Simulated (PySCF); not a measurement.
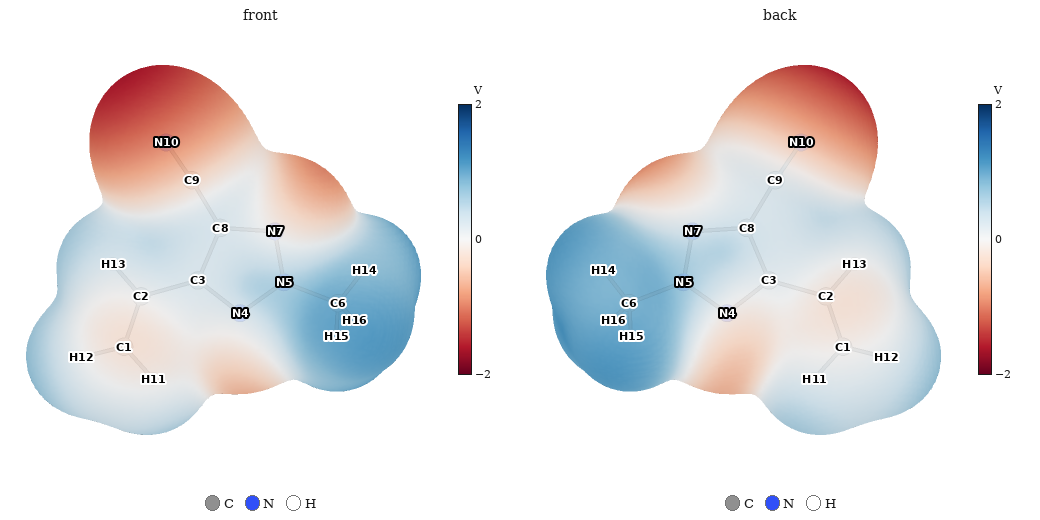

*C6H6N4 (SMILES C=Cc1nn(C)nc1C#N). The electrostatic potential painted on the density surface at 0.001 e/bohr³, seen from the front and from behind; red is negative and blue positive.*

Geometry: GFN2-xTB.

Computed with PySCF 2.14.0, B3LYP/def2-SVPD, SCF density, gas phase.

```xyz
16

C    -2.1474   -1.9398    0.0252
C    -1.9443   -0.6278    0.0161
C    -0.6331   -0.0285    0.0015
N     0.5228   -0.6898   -0.0047
N     1.4516    0.2340   -0.0230
C     2.8463   -0.0830   -0.0119
N     1.0198    1.4649   -0.0280
C    -0.3094    1.3565   -0.0132
C    -1.2009    2.4373   -0.0145
N    -1.9781    3.2803   -0.0132
H    -1.3195   -2.6280    0.0232
H    -3.1389   -2.3570    0.0358
H    -2.7654    0.0769    0.0183
H     3.3892    0.7215   -0.5044
H     2.9961   -1.0261   -0.5341
H     3.2036   -0.1824    1.0155
```

Which sites attract a positive test charge, and which a negative one?

Answer. A positive charge is drawn to the negative regions and a negative charge to the positive ones. The most negative region (about −1.6 V) lies over N10, the most positive (about +1.1 V) over C6, H14, H15 and H16. N10 is a likely acceptor of a hydrogen bond.

What dipole moment does the calculation give?

Answer. Its dipole moment is 4.92 D.

Run time: the TDDFT B3LYP/def2-SVPD run behind this (16 atoms in its input) took 57 s (wall time) on one thread of Arm Neoverse V2, with a peak memory of 0.97 GiB. The host was shared, so the time is rough.
